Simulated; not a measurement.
# C2H10AlFSi: what the fields show

Input

```
crystal:
  periodic: [false, false, false]
  atoms:
    - {symbol: Al, position_ang: [0.025394, -0.189903, 0.816230]}
    - {symbol: C, position_ang: [0.746147, 1.699309, 0.265749]}
    - {symbol: C, position_ang: [-1.908222, -0.293304, 0.864798]}
    - {symbol: F, position_ang: [1.018573, -0.803362, 1.994957]}
    - {symbol: H, position_ang: [0.850938, 0.386914, -0.509895]}
    - {symbol: Si, position_ang: [0.847509, -1.262115, -1.462545]}
    - {symbol: H, position_ang: [-0.037081, 2.286396, -0.215466]}
    - {symbol: H, position_ang: [0.818508, 1.983646, 1.326661]}
    - {symbol: H, position_ang: [1.713288, 1.955678, -0.170067]}
    - {symbol: H, position_ang: [-2.304892, 0.304357, 1.690508]}
    - {symbol: H, position_ang: [-2.349688, 0.082040, -0.061794]}
    - {symbol: H, position_ang: [-2.250204, -1.320507, 1.009028]}
    - {symbol: H, position_ang: [0.602871, -2.663926, -1.008628]}
    - {symbol: H, position_ang: [2.264751, -1.173466, -1.910461]}
    - {symbol: H, position_ang: [-0.037891, -0.991957, -2.629076]}
basis:
  gaussian: {orbitals: def2-TZVPP}
hamiltonian: {xc: pbe0, dispersion: d4}
output: {orbitals: {seedname: orbitals}}
```

Launched as:

```sh
dft run in.yaml --threads 8 --pin off --events-out ev --progress --plain --max-ram 19148MiB
```

A transition-state structure; geometry: PBE0-D4/def2-TZVP.

Computed with RKS PBE0-D4/def2-TZVPP.

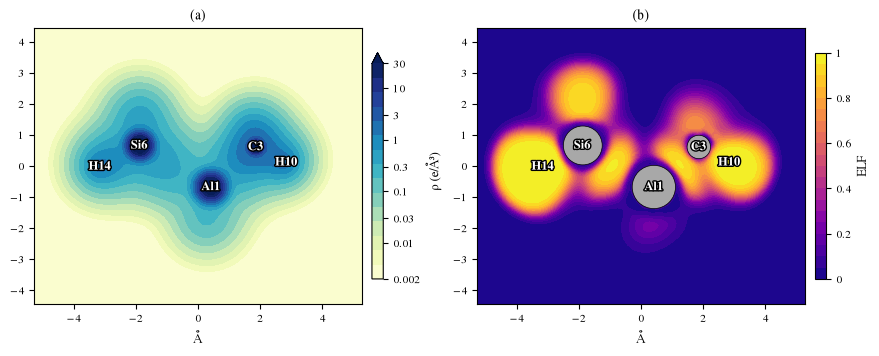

Figure 1. (a) total electron density; (b) ELF on the plane of atoms C3, Al1 and Si6. Grey discs cover the atomic cores in the ELF map.

> Interpret the plot.

- The plane passes through Al, C, Si and H nuclei.
- C–Al (1.94 Å): the density is about 0.73 e/Å³ at the midpoint; the ELF peaks at about 0.95 between the atoms; a shared but strongly polarised pair.
- Al–Si (2.65 Å): ρ at the midpoint is about 0.37 e/Å³, with its minimum of 0.29 e/Å³ about 0.9 Å from Al; the ELF peaks at about 0.95 between the atoms; a shared electron pair.
- C–H (1.09 Å): ρ at the midpoint is about 1.9 e/Å³; the ELF climbs to about 1 towards the hydrogen, as it does in any bond to H; a covalent bond by its length.
- Si–H (1.49 Å): the density is about 0.8 e/Å³ at the midpoint; the ELF climbs to about 1 towards the hydrogen.

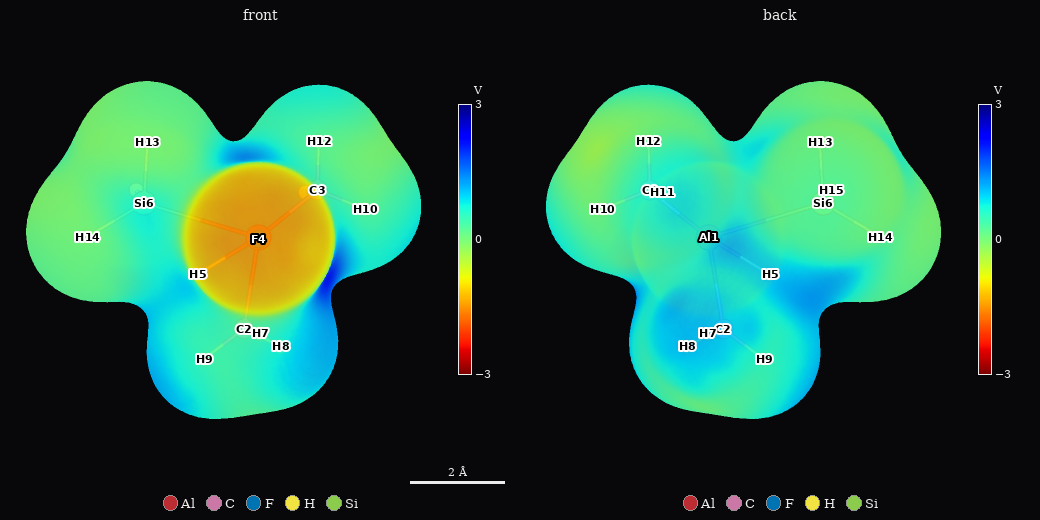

Figure 2. The electrostatic potential painted on the density surface at 0.002 e/bohr³, seen from the front and from behind; the colour scale runs from red (negative) to blue (positive).

> Describe the electrostatic potential map.

The most negative region (about −1.5 V) lies over F4, the most positive (about +1.9 V) over Al1.

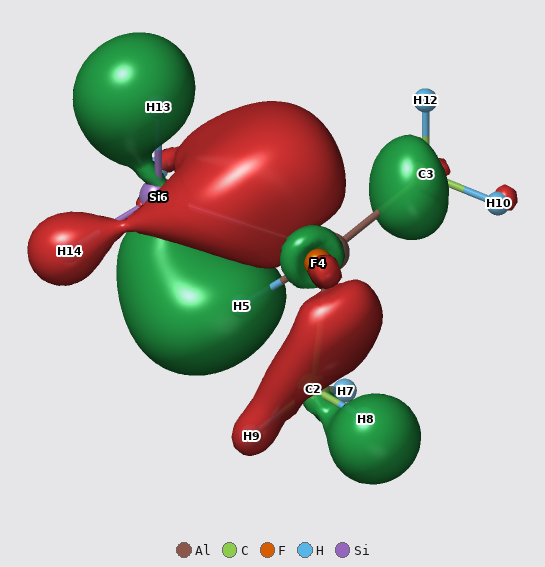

Figure 3. One frontier orbital at ±0.1 Å⁻³ᐟ² (green and red are the two phases), seen across its widest extent.

> Which orbital is it: HOMO or LUMO?

The LUMO, at −0.75 eV. It lies mainly on Si6 (about 30 %), Al1 (about 20 %), H5 (about 15 %), H13 (about 10 %) and C2 (about 10 %).

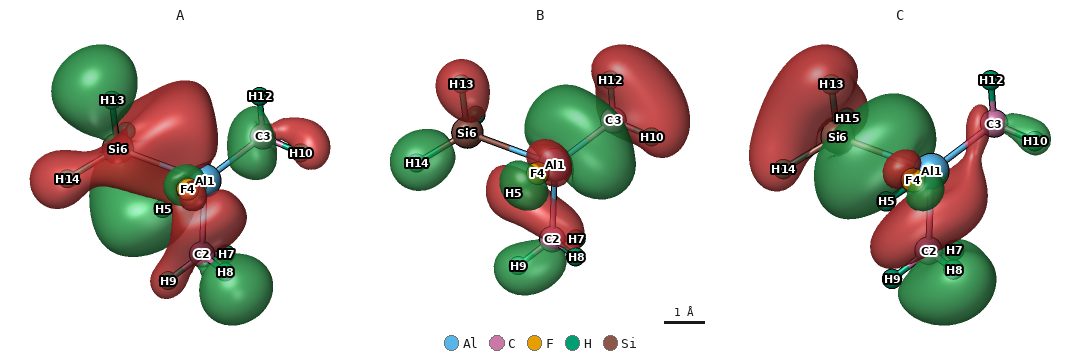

Figure 4. Three frontier orbitals at ±0.06 Å⁻³ᐟ² (green and red are the two phases), in no order.

> Which picture is the HOMO−1, the HOMO and the LUMO?

B is the HOMO−1 (−8.68 eV). Its weight (Hirshfeld) is mainly on C3 (about 50 %) and Al1 (about 20 %). C is the HOMO (−6.88 eV). It lies mainly on Si6 (about 30 %), C2 (about 25 %), Al1 (about 15 %) and H5 (about 5 %). A is the LUMO (−0.75 eV). Its weight (Hirshfeld) is mainly on Si6 (about 30 %), Al1 (about 20 %), H5 (about 15 %), H13 (about 10 %) and C2 (about 10 %).

> What is the HOMO–LUMO gap?

6.13 eV between the orbital energies.

Run time: the PBE0-D4/def2-TZVPP run behind this (15 atoms in its input) took 8.5 s (wall time) on 8 threads of AMD EPYC. The host was shared, and the program was a development build.
